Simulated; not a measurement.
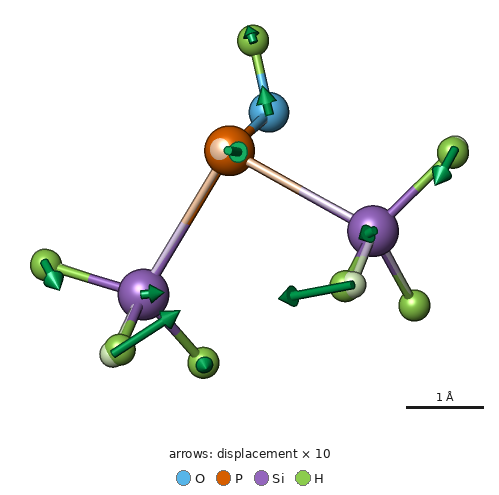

A relaxation of Si2PH7O. The starting structure is drawn faded, the final one solid; green arrows show the displacements, magnified 10 times. The two geometries are superimposed by the best rigid fit.

Style: ball-and-stick. Shown at a tilt.

The start comes from PBE-D4/def2-SVP.

Method: RKS PBE0-D4/def2-TZVP.

Input file:
```yaml
crystal:
  periodic: [false, false, false]
  atoms:
    - {symbol: O, position_ang: [-0.470818, 1.928547, -0.249230]}
    - {symbol: P, position_ang: [0.807117, 0.773718, -0.334563]}
    - {symbol: Si, position_ang: [0.466622, -0.173993, 1.711323]}
    - {symbol: Si, position_ang: [-0.304196, -0.797855, -1.558673]}
    - {symbol: H, position_ang: [-0.085613, 2.785783, -0.514025]}
    - {symbol: H, position_ang: [0.930236, 0.798184, 2.761409]}
    - {symbol: H, position_ang: [1.296448, -1.428749, 1.796250]}
    - {symbol: H, position_ang: [-0.980545, -0.506832, 1.959800]}
    - {symbol: H, position_ang: [-1.666339, -1.114653, -1.001904]}
    - {symbol: H, position_ang: [-0.460688, -0.271273, -2.958983]}
    - {symbol: H, position_ang: [0.533376, -2.049976, -1.590804]}
basis:
  gaussian: {orbitals: def2-TZVP}
hamiltonian: {xc: pbe0, dispersion: d4}
relax: {f_tol: 0.005, max_steps: 150}
```

Run as
```bash
dft run in.yaml --threads 4 --pin off --events-out ev --progress --plain --max-ram 10444MiB
```

**Which element moves most?**

Hydrogen: up to 0.12 Å, against 0.06 Å for phosphorus.

**What did the optimiser do to the structure, and how much energy did it gain?**

The atom that moves furthest after the best rigid fit is H11 (0.12 Å). Largest moves by element: H 0.12 Å, P 0.06 Å, O 0.04 Å, Si 0.03 Å. Some distances before and after: O1–P2 1.725 → 1.679 Å, P2–Si3 2.280 → 2.255 Å, Si3–H7 1.507 → 1.488 Å, Si3–H6 1.504 → 1.486 Å. Among the angles between lasting bonds that change: O1–P2–Si3 97.1° → 99.8°, P2–O1–H5 106.4° → 109.0°. After 8 accepted moves (9 points after the start) the energy has fallen by 5.52 kJ/mol. Largest force component: 1 eV/Å at the start, 0.0038 eV/Å at the end. The line search rejected the trial step at point 7 of the run, counted from 0. The run took 28 s on 4 threads of Arm Neoverse V2, on a shared host.
